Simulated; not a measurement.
# One shape, several levels: [AlH4]− (SMILES [AlH4-])

Aim: a comparison of 6 runs (B2PLYP/6-31G, HSE06/3-21G, UB3LYP/3-21G, wB97X/3-21G, CCSDT(Q)/3-21G, CCSD(T)/6-31G) of [AlH4]−. 

Program for the calculation: unnamed code.

2 further runs of the same task are left out: 2 set aside as unsound or not needed.

## (1) The structure to begin with

The species is [AlH4]− (5 atoms), meant as a singlet with charge -1. As SMILES, `[AlH4-]`. The H2–Al1 distance was set to 2.034 Å, away from the relaxed value.

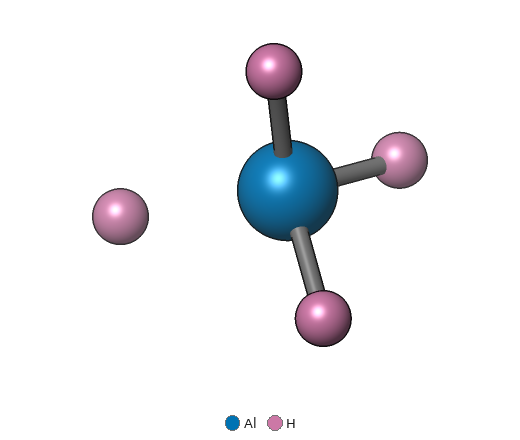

Viewed from a chosen angle; aluminium blue, hydrogen pink.

## (2) The energy at B2PLYP/6-31G (run 1)

Input file molecule.yaml:

```yaml
crystal:
  periodic: [false, false, false]
  atoms:
    - {symbol: Al, position_ang: [-0.360868, 0.126130, -0.140439]}
    - {symbol: H, position_ang: [1.443510, -0.504270, 0.556410]}
    - {symbol: H, position_ang: [-1.543818, -0.478430, 0.799771]}
    - {symbol: H, position_ang: [-0.564688, -0.391060, -1.670069]}
    - {symbol: H, position_ang: [-0.417518, 1.751920, -0.103109]}
basis:
  gaussian:
    orbitals: 6-31G
total_charge: -1
hamiltonian:
  xc: {name: B2PLYP}
correlation:
  frozen_orbitals: {Al: 5, H: 0}
accuracy: high
```

On the command line:

```
$ dft run molecule.yaml --threads 1 --pin off --max-ram 2610MiB --events-out events.jsonl --progress --plain --runs-dir runs
```

Log:

```text
Warning: RAYON_NUM_THREADS=1 ignored (pool sized by the plan → 1); use --threads N
Functional definition: B2PLYP
  name "B2PLYP"
  parameter a = 0.53
  parameter c = 0.27
  exchange = (1 - a)*b88_x + a*exact_x
  correlation = (1 - c)*lyp_c + c*(mp2_os + mp2_ss)
482 factors; integrals over basis functions are off by at most 2.8e-9 eV
mean field evaluation 1: about -6655.9002 eV, gradient 6.4e0 eV
mean field evaluation 2: about -6655.9022 eV, gradient 6.4e0 eV
mean field evaluation 4: about -6656.1399 eV, gradient 2.8e-1 eV
mean field evaluation 8: about -6656.1407 eV, gradient 4.3e-4 eV
mean field -6656.14067814 eV, -244.6086582274 hartree, gradient 2.6e-8 eV, S^2 0.000000; 0 other end points of the search recorded, 0 dependent functions left out
5 core orbitals not correlated: weight in the atoms' cores, before any rotation towards them, 1.000 or more for the frozen orbitals, at most 0.000 for the correlated occupied ones
reference -6656.14070261 eV, -244.6086591269 hartree; 4, 4 occupied and 12, 12 virtual orbitals, 482 factors
second order -1.96145476 eV of doubles, -0.00000000 eV of singles
Total energy: -6656.67029540 eV, -244.6281213028 hartree
```

Run time: 1.4 s. Hardware: 1 thread of Arm Neoverse V1, shared host; peak memory 0.094 GiB.

## (3) The energy at HSE06/3-21G (run 2)

Input file in.yaml:

```yaml
crystal:
  periodic: [false, false, false]
  atoms:
    - {symbol: Al, position_ang: [-0.360868, 0.126130, -0.140439]}
    - {symbol: H, position_ang: [1.443510, -0.504270, 0.556410]}
    - {symbol: H, position_ang: [-1.543818, -0.478430, 0.799771]}
    - {symbol: H, position_ang: [-0.564688, -0.391060, -1.670069]}
    - {symbol: H, position_ang: [-0.417518, 1.751920, -0.103109]}
basis:
  gaussian: {orbitals: 3-21G.json}
accuracy: high
total_charge: -1
hamiltonian: {xc: hse06}
```

The basis set 3-21G is read from a file made from the Basis Set Exchange's data (not shown).

On the command line:

```
$ dft run in.yaml --threads 1 --pin off --max-ram 2610MiB --events-out events.jsonl --progress --plain --runs-dir runs
```

Log:

```text
Warning: RAYON_NUM_THREADS=1 ignored (pool sized by the plan → 1); use --threads N
Functional definition: HSE06
  name "HSE06"
  parameter a = 0.25
  parameter omega = 0.11/bohr
  exchange = pbe_x - a*pbe_x_sr(omega) + a*exact_x_sr(omega)
  correlation = pbe_c
422 factors; integrals over basis functions are off by at most 3.0e-9 eV
79 factors; integrals over basis functions are off by at most 1.6e-9 eV
mean field evaluation 1: about -6621.0426 eV, gradient 7.8e0 eV
mean field evaluation 2: about -6621.2095 eV, gradient 4.7e0 eV
mean field evaluation 4: about -6621.3207 eV, gradient 8.5e-2 eV
mean field evaluation 8: about -6621.3193 eV, gradient 1.0e-3 eV
mean field -6621.31932504 eV, -243.3289971038 hartree, gradient 1.6e-8 eV, S^2 0.000000; 0 other end points of the search recorded, 0 dependent functions left out
reference -6621.31932874 eV, -243.3289972398 hartree; 9, 9 occupied and 12, 12 virtual orbitals, 422 factors
Total energy: -6621.31932874 eV, -243.3289972398 hartree
```

It took 1.1 s on 1 thread of Arm Neoverse V1, shared host; peak memory 0.091 GiB.

Run 3 isn't shown in full; the table further down has it.

## (4) The energy at wB97X/3-21G (run 4)

Edit molecule.yaml of step 2 so:

```diff
@@ -9,9 +9,5 @@
 basis:
-  gaussian:
-    orbitals: 6-31G
+  gaussian: {orbitals: 3-21G.json}
 total_charge: -1
-hamiltonian:
-  xc: {name: B2PLYP}
-correlation:
-  frozen_orbitals: {Al: 5, H: 0}
+hamiltonian: {xc: {name: wB97X}}
 accuracy: high
```

The basis set 3-21G is read from a file made from the Basis Set Exchange's data (not shown).

On the command line:

```
$ dft run molecule.yaml --threads 1 --pin off --max-ram 2610MiB --events-out events.jsonl --progress --plain --runs-dir runs
```

Log:

```text
Warning: RAYON_NUM_THREADS=1 ignored (pool sized by the plan → 1); use --threads N
Functional definition: wB97X
  name "wB97X"
  parameter omega = 0.3/bohr
  parameter cx = 0.157706
  parameter cx1 = 0.726479
  parameter cx2 = 1.04760
  parameter cx3 = -5.70635
  parameter cx4 = 13.2794
  parameter css1 = -4.33879
  parameter css2 = 18.2308
  parameter css3 = -31.7430
  parameter css4 = 17.2901
  parameter cos1 = 2.37031
  parameter cos2 = -11.3995
  parameter cos3 = 6.58405
  parameter cos4 = -3.78132
  exchange = spin_sum(e_x_unif_sr(omega)*poly(b97_u_x, 1 - cx, cx1, cx2, cx3, cx4)) + cx*exact_x_sr(omega)
      + exact_x_lr(omega)
  correlation = spin_sum(e_c_pw_same_spin*poly(b97_u_same, 1, css1, css2, css3, css4))
      + integral(e_c_pw_opposite_spin*poly(b97_u_opposite, 1, cos1, cos2, cos3, cos4))
422 factors; integrals over basis functions are off by at most 3.0e-9 eV
184 factors; integrals over basis functions are off by at most 1.0e-9 eV
mean field evaluation 1: about -6624.2709 eV, gradient 7.2e0 eV
mean field evaluation 2: about -6624.5788 eV, gradient 1.8e0 eV
mean field evaluation 4: about -6624.5963 eV, gradient 4.5e-1 eV
mean field evaluation 8: about -6624.5963 eV, gradient 7.7e-3 eV
mean field evaluation 16: about -6624.5963 eV, gradient 2.2e-8 eV
mean field -6624.59632960 eV, -243.4494248001 hartree, gradient 2.2e-8 eV, S^2 0.000000; 0 other end points of the search recorded, 0 dependent functions left out
reference -6624.59632637 eV, -243.4494246813 hartree; 9, 9 occupied and 12, 12 virtual orbitals, 422 factors
Total energy: -6624.59632637 eV, -243.4494246813 hartree
```

It took 4.2 s on 1 thread of Arm Neoverse V1, shared host; peak memory 0.22 GiB.

Run 5 isn't shown in full; the table further down has it.

## (5) The energy at CCSD(T)/6-31G (run 6)

Input file job.yaml:

```yaml
crystal:
  periodic: [false, false, false]
  atoms:
    - {symbol: Al, position_ang: [-0.360868, 0.126130, -0.140439]}
    - {symbol: H, position_ang: [1.443510, -0.504270, 0.556410]}
    - {symbol: H, position_ang: [-1.543818, -0.478430, 0.799771]}
    - {symbol: H, position_ang: [-0.564688, -0.391060, -1.670069]}
    - {symbol: H, position_ang: [-0.417518, 1.751920, -0.103109]}
basis:
  gaussian: {orbitals: 6-31G}
correlation: {method: ccsd_t, frozen_orbitals: {Al: 5, H: 0}}
total_charge: -1
accuracy: high
scf: {omitted_lower_state_checks: [cluster_reference, increment]}
```

On the command line:

```
$ dft run job.yaml --threads 1 --pin off --max-ram 2610MiB --events-out events.jsonl --progress --plain --runs-dir runs
```

Log:

```text
Warning: RAYON_NUM_THREADS=1 ignored (pool sized by the plan → 1); use --threads N
Functional definition: HF
  name "HF"
  exchange = exact_x
  correlation = 0
these checks for a lower state are left out or cut short: cluster_reference, increment
482 factors; integrals over basis functions are off by at most 2.8e-9 eV
mean field evaluation 1: about -6643.7409 eV, gradient 7.8e0 eV
mean field evaluation 2: about -6643.7451 eV, gradient 7.8e0 eV
mean field evaluation 4: about -6644.1513 eV, gradient 2.6e-1 eV
mean field evaluation 8: about -6644.1523 eV, gradient 6.3e-4 eV
mean field -6644.15229687 eV, -244.1680933418 hartree, gradient 1.1e-8 eV, S^2 0.000000; 0 other end points of the search recorded, 0 dependent functions left out
5 core orbitals not correlated: weight in the atoms' cores, before any rotation towards them, 1.000 or more for the frozen orbitals, at most 0.000 for the correlated occupied ones
reference -6644.15229687 eV, -244.1680933418 hartree; 4, 4 occupied and 12, 12 virtual orbitals, 482 factors
second order -1.49439207 eV of doubles, -0.00000000 eV of singles
cycle   1  -1.89876014 eV  change   -4.0e-1 eV  update   5.9e-2
cycle   2  -2.12606471 eV  change   -2.3e-1 eV  update   2.7e-2
cycle   3  -2.12976565 eV  change   -3.7e-3 eV  update   5.9e-3
cycle   4  -2.12990933 eV  change   -1.4e-4 eV  update   1.3e-3
cycle   5  -2.13000383 eV  change   -9.5e-5 eV  update   3.9e-4
cycle   6  -2.12994237 eV  change    6.1e-5 eV  update   9.6e-5
cycle   7  -2.12999357 eV  change   -5.1e-5 eV  update   2.4e-5
cycle   8  -2.12999461 eV  change   -1.0e-6 eV  update   6.3e-6
cycle   9  -2.12999236 eV  change    2.2e-6 eV  update   1.8e-6
cycle  10  -2.12999304 eV  change   -6.8e-7 eV  update   3.7e-7
cycle  11  -2.12999314 eV  change   -1.0e-7 eV  update   9.9e-8
cycle  12  -2.12999308 eV  change    6.5e-8 eV  update   4.2e-8
cycle  13  -2.12999304 eV  change    3.7e-8 eV  update   1.9e-8
cycle  14  -2.12999291 eV  change    1.3e-7 eV  update   7.4e-8
cycle  15  -2.12999286 eV  change    4.5e-8 eV  update   2.3e-8
cycle  16  -2.12999286 eV  change    8.6e-9 eV  update   7.9e-9
cycle  17  -2.12999286 eV  change   -4.5e-9 eV  update   2.9e-9
cycle  18  -2.12999286 eV  change   -1.5e-9 eV  update  6.2e-10
cycle  19  -2.12999286 eV  change  -2.0e-10 eV  update  1.5e-10
perturbative correction -0.02602118 eV, -0.0009562606 hartree
Total energy: -6646.30831091 eV, -244.2473253963 hartree
Checks for a lower state left out: cluster_reference, increment
```

Wall time 0.24 s (1 thread of Arm Neoverse V1, shared host).

## (6) Overview of the runs

| run | level | frozen core orbitals | energy (Eh) | wall time |
| --- | --- | --- | --- | --- |
| 1 | B2PLYP/6-31G | 5 | -244.628121 | 1.4 s |
| 2 | HSE06/3-21G | – | -243.328997 | 1.1 s |
| 3 | UB3LYP/3-21G | – | -243.488557 | 1.4 s |
| 4 | wB97X/3-21G | – | -243.449425 | 4.2 s |
| 5 | CCSDT(Q)/3-21G | 5 | -242.939321 | 0.38 s |
| 6 | CCSD(T)/6-31G | 5 | -244.247325 | 0.24 s |

## (7) Outcome

```
                                          quantity          value
                               run 6: total energy  -244.24733 Eh
run 6: correlation energy (5 core orbitals frozen)      -79.2 mEh
                             run 6: (T) correction      -0.96 mEh
                              run 6: T1 diagnostic          0.015
```

**Reading.** Totals of different functionals can't be ranked against each other. All runs together took 8.8 s, the longest 4.2 s.
